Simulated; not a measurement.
# Stack of 2H-WSSe under blue phosphorene, shifted by two thirds of the diagonal in a perpendicular field

What dipole does a perpendicular field induce in the stack of 2H-WSSe under blue phosphorene, shifted by two thirds of the diagonal, and does the gap follow? A positive field points along +c.

Program: an electronic-structure code. Level of theory: plane-wave DFT, PBE-D3(BJ), built-in PAW. Results are calculated unless marked as measured.

## (1) Starting point

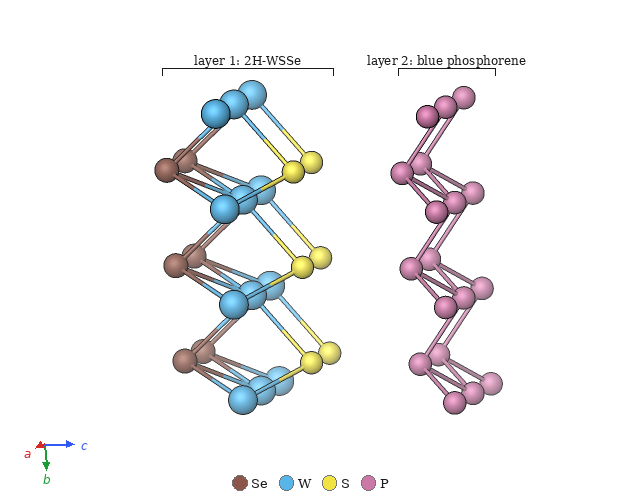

The starting structure, seen from the side, with the c axis across the page (selenium brown, tungsten blue, sulfur yellow, phosphorus pink). 2×3×1 cells are drawn. Bonds to atoms that aren't drawn are left out. Some periodic images of atoms are drawn too.

The cell holds 5 atoms: 1 Se, 1 W, 1 S and 2 P. Cell: a = 3.265 Å, b = 3.265 Å, c = 46.845 Å, α = 90.0°, β = 90.0°, γ = 120.0°. Regions: layer 1: 2H-WSSe, 3 atoms (1 Se, 1 W and 1 S); layer 2: blue phosphorene, 2 atoms (2 P). Vacuum lies along c.

## (2) Relaxation

The starting cell is a guess, so the in-plane lattice and the atoms are relaxed first, with the slab cut off from its images along the normal.

Input file input.yaml:

```yaml
crystal:
  lattice:
    - [3.265, 0.0, 0.0]
    - [-1.6325, 2.8275729434, 0.0]
    - [0.0, 0.0, 46.8448128103]
  atoms:
    - { symbol: Se, position: [0.3333333333, 0.6666666667, 0.4152007198] }
    - { symbol: W, position: [0.0, 0.0, 0.4559890125] }
    - { symbol: S, position: [0.3333333333, 0.6666666667, 0.4921529498] }
    - { symbol: P, position: [0.3333333333, 0.6666666667, 0.5583289] }
    - { symbol: P, position: [0.0, 0.0, 0.5847992802] }
  periodic: [true, true, false]
kpoints:
  mp_grid: { grid: [12, 12, 1] }
hamiltonian:
  xc: pbe
  dispersion: d3bj
scf:
  occupations: { method: fermi_dirac, width: 0.05 }
  convergence: { dr2_threshold: 1.0e-09 }
relax:
  f_tol: 0.004
  max_steps: 90
  cell: {}
output:
  write_potential: true
  write_density: true
  volumetric_format: npy
```

Launch:

```bash
dft run input.yaml --threads 2 --pin off --max-ram 3072MiB --backend cpu --events-out ev --progress --plain --runs-dir out
```

Numbers of over 12 decimals in the logs are rounded to 6 here.

Output:

```text
Warning: relax.cell: scf.convergence.dr2_threshold = 1e-9 eV is looser than the 1.55271639727e-10 eV advised for a relaxation that steers and ends on the stress (1e-10 eV for each atom of the cell: 5, times the square of relax.cell.stress_2d_tol = 0.05 N/m over 17.9 Å (the atoms' height at the walk's start and 5 Å past either face), 2.786e-2 GPa, over a crystal's default 0.05). What an SCF threshold leaves in a stress goes as its square root, and in the free energy as the threshold itself, and one threshold admits the most on a small cell: [figures from the program's tests cut] Set scf.convergence.dr2_threshold to 1.55271639727e-10 eV or tighter. [rest of the remark cut]
Engine: dft, x86_64-unknown-linux-gnu
Pseudopotentials: kind: paw
Pseudopotential: Se, paw, valence charge 16, recommended cutoff 420 eV (normal), Se.paw
Pseudopotential: W, paw, valence charge 14, recommended cutoff 420 eV (normal), W.paw
Pseudopotential: S, paw, valence charge 6, recommended cutoff 420 eV (normal), S.paw
Pseudopotential: P, paw, valence charge 5, recommended cutoff 420 eV (normal), P.paw
Functional definition: PBE
  parameter kappa = 0.804
  parameter beta = 0.066725
  exchange = pbe_x(kappa = kappa, mu = beta*pi^2/3)
  correlation = pbe_c(beta = beta)
Crystal: 5 atoms, lattice volume = 432.473 Å³
Basis set: ecut = 420 eV, 8617 PW (Γ), exchange–correlation on 48×48×640 points (8 copies of the dense FFT grid, shifted against one another)
Bands: 28, of which v1, the nominal top of the filled ones, is band 23 counted from 1 (22 counted from 0)
Symmetry: 6 space group operations
Space group: P3m1 (ITA 156), of the structure as read, at distance tolerance 7.6e-5 Å
k-points: 19 of 144 (time reversal used)
Non-local potential: Se, projectors of the file, l = 0: 2, l = 1: 2, l = 2: 3, l = 3: 1
Non-local potential: W, projectors of the file, l = 0: 3, l = 1: 2, l = 2: 2, l = 3: 1
Non-local potential: S, projectors of the file, l = 0: 2, l = 1: 2, l = 2: 2
Non-local potential: P, projectors of the file, l = 0: 2, l = 1: 2, l = 2: 2
PAW form: soft (Blöchl's): semilocal exchange-correlation on the pseudo side does not see the compensation charge
PAW one-centre angular grid: Se, 590 points (default); XC on 64 Gauss nodes
PAW one-centre angular grid: W, 590 points (default); XC on 64 Gauss nodes
PAW one-centre angular grid: S, 110 points (default); XC on 64 Gauss nodes
PAW one-centre angular grid: P, 110 points (default); XC on 64 Gauss nodes
Initial density: superposition of atomic densities (neutral atoms: chi_scale 0, normalization atom), corrected by the library's trained network
Initial wavefunctions: pseudopotential atomic-orbital guess
Functional: x = pbe(κ = 0.804, μ = 0.219515), c = pbe(β = 0.066725)
SCF iter   1: F=—  HF=-18270.240266 eV  |F-HF|=—  |Δ(HF+E_count)|=         —  Δρ=2.55e-3  dr2=2.38e-1  ethr=1.77e-3  ⟨swp⟩=14.8  Hψ=3932  notcnv=0
preconditioner: auto → Resta (q_TF=auto, 1.878 Å⁻¹)  ε∞=2.4  [insulator: Δε(μ)=1.068 eV  Ē_g=7.852 eV  σ=0.050 eV  W_gap=1.00  n_scr=28 (ndim 8)  ℏωp=9.4 eV  f_vac=0.745  D(μ)=0.00/eV (n_scr^D=0)  ε∞_Penn≈2.4  vacuum switching on, ρ_ref=4.5e-3 e/Å³]
SCF iter   2: F=—  HF=-18270.303524 eV  |F-HF|=—  |Δ(HF+E_count)|=   6.33e-2  Δρ=4.30e-3  dr2=1.08e0  ethr=5.18e-4  ⟨swp⟩=4.3  Hψ=1161  notcnv=0  defer=3  recentre
SCF iter   3: F=—  HF=-18270.228970 eV  |F-HF|=—  |Δ(HF+E_count)|=   7.46e-2  Δρ=1.37e-3  dr2=1.44e-2  ethr=5.18e-4  ⟨swp⟩=3.4  Hψ=1140  notcnv=0  defer=1
SCF iter   4: F=—  HF=-18270.231997 eV  |F-HF|=—  |Δ(HF+E_count)|=   3.03e-3  Δρ=5.99e-4  dr2=5.00e-3  ethr=3.13e-5  ⟨swp⟩=2.9  Hψ=1080  notcnv=0  defer=2
SCF iter   5: F=—  HF=-18270.232007 eV  |F-HF|=—  |Δ(HF+E_count)|=   9.91e-6  Δρ=1.76e-4  dr2=4.64e-4  ethr=1.09e-5  ⟨swp⟩=2.9  Hψ=824  notcnv=0  defer=2
SCF iter   6: F=—  HF=-18270.231977 eV  |F-HF|=—  |Δ(HF+E_count)|=   3.06e-5  Δρ=1.04e-4  dr2=5.97e-5  ethr=1.01e-6  ⟨swp⟩=3.0  Hψ=969  notcnv=0  defer=2
SCF iter   7: F=—  HF=-18270.231914 eV  |F-HF|=—  |Δ(HF+E_count)|=   6.27e-5  Δρ=5.12e-5  dr2=7.65e-5  ethr=1.30e-7  ⟨swp⟩=2.9  Hψ=1128  notcnv=0  defer=2
SCF iter   8: F=—  HF=-18270.231911 eV  |F-HF|=—  |Δ(HF+E_count)|=   3.25e-6  Δρ=1.74e-5  dr2=2.00e-6  ethr=1.30e-7  ⟨swp⟩=2.7  Hψ=783  notcnv=0  defer=2
SCF iter   9: F=—  HF=-18270.231870 eV  |F-HF|=—  |Δ(HF+E_count)|=   4.03e-5  Δρ=6.32e-6  dr2=7.72e-7  ethr=4.36e-9  ⟨swp⟩=3.3  Hψ=1218  notcnv=0  defer=1
SCF iter  10: F=—  HF=-18270.231870 eV  |F-HF|=—  |Δ(HF+E_count)|=   2.96e-7  Δρ=2.64e-6  dr2=4.39e-8  ethr=1.68e-9  ⟨swp⟩=2.8  Hψ=1040  notcnv=0  defer=1
SCF iter  11: F=—  HF=-18270.231870 eV  |F-HF|=—  |Δ(HF+E_count)|=   3.10e-9  Δρ=7.55e-7  dr2=9.83e-9  ethr=9.55e-11  ⟨swp⟩=3.3  Hψ=1226  notcnv=0  defer=1
SCF iter  12: F=-18270.231870 eV  HF=-18270.231870 eV  |F-HF|=2.33e-10  |Δ(HF+E_count)|=   1.49e-9  Δρ=2.32e-7  dr2=6.31e-10  ethr=2.17e-12  ⟨swp⟩=11.0  Hψ=4809  notcnv=0
SCF 1 converged in 12 iterations: F = -18270.231870 eV  dr2 = 6.31e-10
  greatest PAW one-centre occupation: 1.000 electrons in one spin orbital (limit 2), on the Se atom at site 0 (counted from 0), in its partial waves of l = 2
relax step   1: F+E_penalty+E_count = -18270.23187008 eV  Δ(F+E_penalty+E_count) = +0.000e0 eV  max|allowed force component| = 2.880e0 eV/Å  Δτ_max = 0.0000 Å  P = -7.599 N/m  Ω = 432.473 Å³  fix = [c, alpha, beta]  reactions: c -0.000 N/m  (12 SCF iters, accepted)
Crystal: 5 atoms, lattice volume = 428.748 Å³
Basis set: ecut = 420 eV, 8533 PW (Γ), exchange–correlation on 48×48×640 points (8 copies of the dense FFT grid, shifted against one another)
Initial density: handed on by an earlier stage of this run
Initial wavefunctions: those handed on with the density
iter 1 solved again at ethr=5.44e-4 eV; its pass at ethr=3.10e-3 eV (dr2=2.50e-1 eV) is discarded
SCF iter   1: F=—  HF=-18270.874442 eV  |F-HF|=—  |Δ(HF+E_count)|=         —  Δρ=5.92e-3  dr2=2.53e-1  ethr=5.44e-4  ⟨swp⟩=2.0  Hψ=4469  notcnv=0
preconditioner: auto → Resta (q_TF=auto, 1.881 Å⁻¹)  ε∞=2.3  [insulator: Δε(μ)=1.171 eV  Ē_g=8.302 eV  σ=0.050 eV  W_gap=1.00  n_scr=28 (ndim 8)  ℏωp=9.5 eV  f_vac=0.748  D(μ)=0.00/eV (n_scr^D=0)  ε∞_Penn≈2.3  vacuum switching on, ρ_ref=5.0e-3 e/Å³]
SCF iter   2: F=—  HF=-18270.853923 eV  |F-HF|=—  |Δ(HF+E_count)|=   2.05e-2  Δρ=3.67e-3  dr2=1.63e-1  ethr=5.44e-4  ⟨swp⟩=3.8  Hψ=1067  notcnv=0
SCF iter   3: F=—  HF=-18270.830113 eV  |F-HF|=—  |Δ(HF+E_count)|=   2.38e-2  Δρ=1.81e-3  dr2=1.33e-2  ethr=3.55e-4  ⟨swp⟩=3.1  Hψ=919  notcnv=0  defer=6
[...]
SCF iter   2: F=—  HF=-18270.879742 eV  |F-HF|=—  |Δ(HF+E_count)|=   4.77e-3  Δρ=3.24e-3  dr2=7.52e-2  ethr=2.43e-4  ⟨swp⟩=3.3  Hψ=849  notcnv=0
SCF iter   3: F=—  HF=-18270.889578 eV  |F-HF|=—  |Δ(HF+E_count)|=   9.84e-3  Δρ=2.60e-3  dr2=1.75e-1  ethr=1.64e-4  ⟨swp⟩=4.2  Hψ=1108  notcnv=0  recentre
SCF iter   4: F=—  HF=-18270.874984 eV  |F-HF|=—  |Δ(HF+E_count)|=   1.46e-2  Δρ=7.44e-4  dr2=2.94e-3  ethr=1.64e-4  ⟨swp⟩=3.4  Hψ=960  notcnv=0  defer=1
SCF iter   5: F=—  HF=-18270.875244 eV  |F-HF|=—  |Δ(HF+E_count)|=   2.59e-4  Δρ=3.28e-4  dr2=4.38e-4  ethr=6.39e-6  ⟨swp⟩=2.9  Hψ=975  notcnv=0  defer=1
SCF iter   6: F=—  HF=-18270.875283 eV  |F-HF|=—  |Δ(HF+E_count)|=   3.94e-5  Δρ=1.67e-4  dr2=1.72e-4  ethr=9.53e-7  ⟨swp⟩=3.1  Hψ=1085  notcnv=0  defer=1
SCF iter   7: F=—  HF=-18270.875247 eV  |F-HF|=—  |Δ(HF+E_count)|=   3.62e-5  Δρ=6.71e-5  dr2=3.52e-5  ethr=3.75e-7  ⟨swp⟩=3.3  Hψ=976  notcnv=0  defer=1
SCF iter   8: F=—  HF=-18270.875185 eV  |F-HF|=—  |Δ(HF+E_count)|=   6.19e-5  Δρ=2.23e-5  dr2=2.74e-6  ethr=7.64e-8  ⟨swp⟩=3.5  Hψ=1114  notcnv=0  defer=1
SCF iter   9: F=—  HF=-18270.875146 eV  |F-HF|=—  |Δ(HF+E_count)|=   3.92e-5  Δρ=4.88e-6  dr2=1.20e-7  ethr=5.96e-9  ⟨swp⟩=3.2  Hψ=1103  notcnv=0  defer=2
SCF iter  10: F=—  HF=-18270.875146 eV  |F-HF|=—  |Δ(HF+E_count)|=   2.54e-7  Δρ=1.05e-6  dr2=5.21e-9  ethr=2.61e-10  ⟨swp⟩=3.2  Hψ=1079  notcnv=0  defer=2
SCF iter  11: F=-18270.875146 eV  HF=-18270.875146 eV  |F-HF|=4.26e-10  |Δ(HF+E_count)|=   1.18e-8  Δρ=3.09e-7  dr2=6.43e-10  ethr=2.17e-12  ⟨swp⟩=14.2  Hψ=4839  notcnv=0
SCF 3 converged in 11 iterations: F = -18270.875146 eV  dr2 = 6.43e-10
relax step   3: F+E_penalty+E_count = -18270.87514600 eV  Δ(F+E_penalty+E_count) = -4.614e-2 eV  max|allowed force component| = 1.761e-1 eV/Å  Δτ_max = 0.1947 Å  P = -0.872 N/m  Ω = 424.902 Å³  energy of the carried Pulay correction = +2.431e-4 eV  fix = [c, alpha, beta]  reactions: c -0.000 N/m  (11 SCF iters, accepted)
[...]
relax step   4: F+E_penalty+E_count = -18270.87734628 eV  Δ(F+E_penalty+E_count) = -2.200e-3 eV  max|allowed force component| = 6.046e-2 eV/Å  Δτ_max = 0.0182 Å  P = -0.091 N/m  Ω = 423.575 Å³  energy of the carried Pulay correction = +2.862e-4 eV  fix = [c, alpha, beta]  reactions: c -0.000 N/m  (10 SCF iters, accepted)
[...]
relax step   5: F+E_penalty+E_count = -18270.87751076 eV  Δ(F+E_penalty+E_count) = -1.645e-4 eV  max|allowed force component| = 1.532e-2 eV/Å  Δτ_max = 0.0043 Å  P = -0.048 N/m  Ω = 423.381 Å³  energy of the carried Pulay correction = +2.925e-4 eV  fix = [c, alpha, beta]  reactions: c -0.000 N/m  (9 SCF iters, accepted)
[...]
relax step   6: F+E_penalty+E_count = -18270.87753148 eV  Δ(F+E_penalty+E_count) = -2.072e-5 eV  max|allowed force component| = 1.415e-3 eV/Å  Δτ_max = 0.0022 Å  P = -0.002 N/m  Ω = 423.222 Å³  energy of the carried Pulay correction = +2.976e-4 eV  fix = [c, alpha, beta]  reactions: c -0.000 N/m  (8 SCF iters, accepted)
Initial wavefunctions: pseudopotential atomic-orbital guess (no wavefunctions were taken with the density)
iter 1 solved again at ethr=1.50e-7 eV; its pass at ethr=3.10e-3 eV (dr2=6.92e-5 eV) is discarded
SCF iter   1: F=—  HF=-18270.877293 eV  |F-HF|=—  |Δ(HF+E_count)|=         —  Δρ=1.36e-5  dr2=1.09e-7  ethr=1.50e-7  ⟨swp⟩=6.7  Hψ=6891  notcnv=0
preconditioner: auto → Resta (q_TF=auto, 1.885 Å⁻¹)  ε∞=2.3  [insulator: Δε(μ)=1.407 eV  Ē_g=8.376 eV  σ=0.050 eV  W_gap=1.00  n_scr=28 (ndim 8)  ℏωp=9.6 eV  f_vac=0.739  D(μ)=0.00/eV (n_scr^D=0)  ε∞_Penn≈2.3  vacuum switching on, ρ_ref=5.1e-3 e/Å³]
SCF iter   2: F=—  HF=-18270.877226 eV  |F-HF|=—  |Δ(HF+E_count)|=   6.63e-5  Δρ=7.08e-6  dr2=3.07e-8  ethr=2.36e-10  ⟨swp⟩=4.7  Hψ=1615  notcnv=0
SCF iter   3: F=—  HF=-18270.877226 eV  |F-HF|=—  |Δ(HF+E_count)|=   4.33e-8  Δρ=1.40e-6  dr2=2.58e-8  ethr=6.67e-11  ⟨swp⟩=3.0  Hψ=1144  notcnv=0
SCF iter   4: F=—  HF=-18270.877226 eV  |F-HF|=—  |Δ(HF+E_count)|=   1.66e-9  Δρ=5.97e-7  dr2=2.40e-9  ethr=5.60e-11  ⟨swp⟩=2.7  Hψ=816  notcnv=0
SCF iter   5: F=-18270.877226 eV  HF=-18270.877226 eV  |F-HF|=2.98e-10  |Δ(HF+E_count)|=  1.09e-10  Δρ=2.49e-7  dr2=4.28e-10  ethr=2.17e-12  ⟨swp⟩=16.5  Hψ=4856  notcnv=0
SCF 7 converged in 5 iterations: F = -18270.877226 eV  dr2 = 4.28e-10
relax step   7: F+E_penalty+E_count = -18270.87722632 eV  Δ(F+E_penalty+E_count) = +3.052e-4 eV  max|allowed force component| = 1.418e-3 eV/Å  Δτ_max = 0.0000 Å  P = -0.002 N/m  Ω = 423.222 Å³  fix = [c, alpha, beta]  reactions: c -0.000 N/m  stress off target by 2.40e-3 N/m on what of the cell is left free  SCF on the basis re-selected at this cell (its energy is not comparable with the rows above)  (5 SCF iters)
basis re-selected at this cell: Δ(F+E_penalty+E_count) = +3.052e-4 eV, ΔP = -0.001 N/m vs the last step (what re-selecting the basis moved, of the pressure what is left beyond the Pulay correction that the steps carried, after the strain that the cell walked since its last selection, with what the two solves' SCF thresholds leave and, on support functions, any second-order correction that the steps lacked; it is no m [...]
SCF converged after 5 iterations
Free energy (F): -18270.877226 eV
Harris-Foulkes:  -18270.877226 eV  (|F-HF|=2.98e-10)
Internal energy: -18270.877226 eV  (E = F + TS)
E sigma→0 (E₀):  -18270.877226 eV
Entropy (-TS):   -0.000000 eV (-0.000 meV/atom)
Fermi energy:    -4.596648 eV
--- Per-component energies (eV) ---
  E_band       = -1252.059199
  E_kinetic    = 817.401919
  E_local      = -185600.698218  (includes V_loc(G=0)·N_el)
  E_nonlocal   = -498.252226
  E_hartree    = 92251.127481
  E_xc         = -591.491400
  E_vxc        = -546.256588  (∫ρ·V_xc dr)
  E_paw        = -12212.977739  (= ΣΔE_a)
  E_vpaw       = 73.492785  (= ΣTr[D̂ρ^β])
  E_aug_tail   = -0.000664  (compensation charges beyond the density's cutoff)
  E_ewald      = 87565.603006
  E_disp       = -1.589385  (pairwise vdW)
  E_smearing   = -0.000000  (= −TS)
  E_closure    = -0.000000  (closes the sum)
  Σ components = -18270.877226   (vs F -18270.877226, Δ=0.00e0)
--- Forces (eV/Å), atoms counted from 1 ---
  atom   1  Se     0.00000000     0.00000000     0.00058705
  atom   2  W      0.00000000    -0.00000000    -0.00141773
  atom   3  S      0.00000000    -0.00000000     0.00074751
  atom   4  P      0.00000000    -0.00000000    -0.00027025
  atom   5  P      0.00000000     0.00000000     0.00035668
  max |Σ_I F_I| component: 3.26e-6 eV/Å
--- 2D stress c σ (N/m, compression-positive) ---
       -0.002396       0.000000      -0.000000
        0.000000      -0.002396      -0.000000
       -0.000000      -0.000000      -0.000000
  P = ½ c Tr σ = -0.0024 N/m
--- Band table (eV; the first three rows and the last of 19) ---
  k-point 0: bands = [... 19 lower, -6.4224, -5.7772, -5.7772, -5.2803, -2.4282, -2.4282, -2.1798, -2.1798, ... 1 higher]
  k-point 1: bands = [... 19 lower, -6.6783, -6.3473, -6.0429, -5.3257, -2.6151, -2.5253, -2.3745, -2.1613, ... 1 higher]
  k-point 2: bands = [... 19 lower, -6.8584, -6.6104, -6.2225, -5.5455, -3.1664, -2.7769, -2.6181, -2.5272, ... 1 higher]
  k-point 18: bands = [... 19 lower, -7.9283, -7.5937, -7.4060, -5.3823, -3.7967, -3.6058, -2.2945, -1.6024, ... 1 higher]
  the weakly bound empty levels are not read free of the cell's end (no_gap_told)
--- Relaxed structure (6 steps of the walk, 6 accepted, 1 SCFs on fresh bases) ---
  F+E_penalty+E_count = -18270.87722632 eV   max|allowed force component| = 1.418e-3 eV/Å   (the final SCF, on the basis selected at the relaxed cell)
  cell:  # Å, volume = 423.2225 Å³
    - [3.229894, 0, 0]
    - [-1.614947, 2.797170, 0]
    - [0, 0, 46.8448128103]
  atoms:
    - { symbol: Se, position: [0.333333, 0.666667, 0.415818] }
    - { symbol: W, position: [-1.8878076014935825e-18, -3.330669074069341e-17, 0.452434] }
    - { symbol: S, position: [0.333333, 0.666667, 0.485264] }
    - { symbol: P, position: [0.333333, 0.666667, 0.563130] }
    - { symbol: P, position: [2.6690136298945814e-18, -3.3306690740693395e-17, 0.589826] }
```

The job ended after 5.7 min (2 threads of Intel Xeon at 2.50GHz (Skylake/Cascade Lake), shared host; peak memory 0.73 GiB; 6.8 min of CPU time).

Step by step:

```tsv
step	energy less that of the first step (eV)	largest force component (eV/Å)	volume (Å³)
1	0.0000	2.8799	432.47
2	-0.5971	0.8464	428.75
3	-0.6433	0.1761	424.90
4	-0.6455	0.0605	423.57
5	-0.6456	0.0153	423.38
6	-0.6457	0.0014	423.22
7*	-0.6454	0.0014	423.22
```

Relaxation steps marked * repeat the geometry before them on a plane-wave basis chosen anew for their cell, so energy and pressure can jump there.

Forces are held to the 6 operations that the run works with; a distortion that breaks them can't arise in this run.

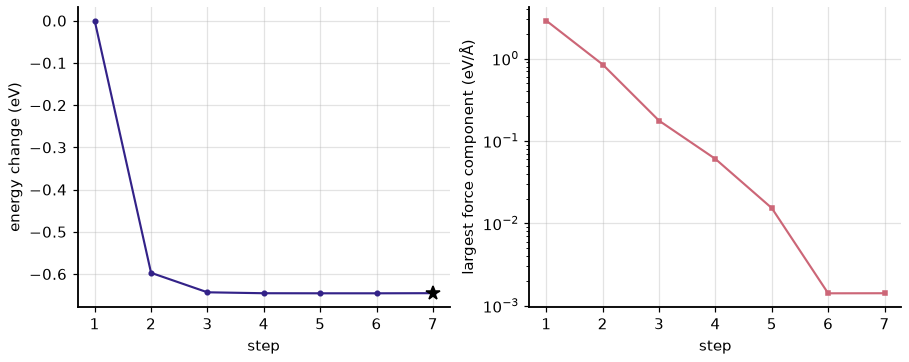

Energy and largest force along the relaxation. Stars mark steps on a basis chosen anew.

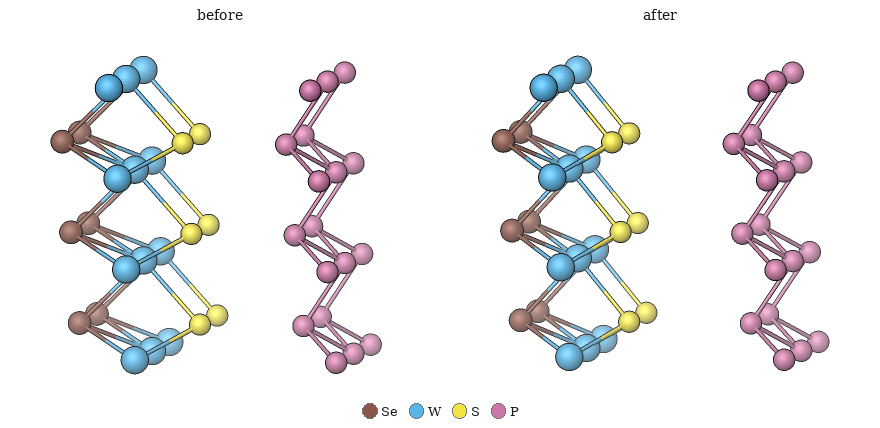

The structure before and after the relaxation, drawn at the same scale. Bonds to atoms that aren't drawn are left out.

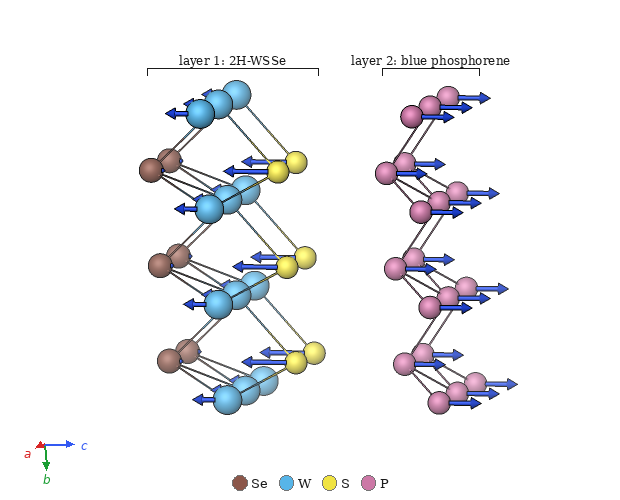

Displacements in the relaxation, exaggerated, measured against the changing cell; the longest in the cell stands for 0.32 Å. Bonds to atoms that aren't drawn are left out. 2×3×1 cells are drawn. Some periodic images of atoms are drawn too.

```tsv
cell as run	before	after	change
a (Å)	3.265	3.230	-1.1 %
b (Å)	3.265	3.230	-1.1 %
```

The atoms that moved most (Å, along periodic axes as changes of fractional coordinates times the final cell, across vacuum about the mean position):

```tsv
atom	dx	dy	dz	length
S3	0.000	0.000	-0.323	0.323
P5	0.000	0.000	0.235	0.235
P4	0.000	0.000	0.225	0.225
W2	0.000	0.000	-0.167	0.167
Se1	0.000	0.000	0.029	0.029
```

The relaxed structure:

```cif
data_structure
_symmetry_space_group_name_H-M 'P 1'
_symmetry_Int_Tables_number 1
_cell_length_a 3.2299
_cell_length_b 3.2299
_cell_length_c 46.8448
_cell_angle_alpha 90.000
_cell_angle_beta 90.000
_cell_angle_gamma 120.000
_cell_volume 423.22
loop_
_atom_site_label
_atom_site_type_symbol
_atom_site_fract_x
_atom_site_fract_y
_atom_site_fract_z
_atom_site_occupancy
Se1 Se 0.33333 0.66667 0.41582 1
W2 W 0.00000 0.00000 0.45243 1
S3 S 0.33333 0.66667 0.48526 1
P4 P 0.33333 0.66667 0.56313 1
P5 P 0.00000 0.00000 0.58983 1
```

The lattice constant a goes from 3.265 to 3.230 Å.

[end of part 1 of 2]

[Logs are printed without paths, hosts, clocks, repeated set-up lines and the standing remarks that a program may print on its own settings, such as how far it seeks lower states.]

[Hosts, paths, dates, database ids (printed as entryN), source tags and the programs' standing remarks are cut or masked in the printed files.]

[Maps of the electrostatic potential energy from the program leave out the sawtooth potential of an applied field or a dipole correction, so their vacuum need not be flat; planar profiles and work functions include it.]
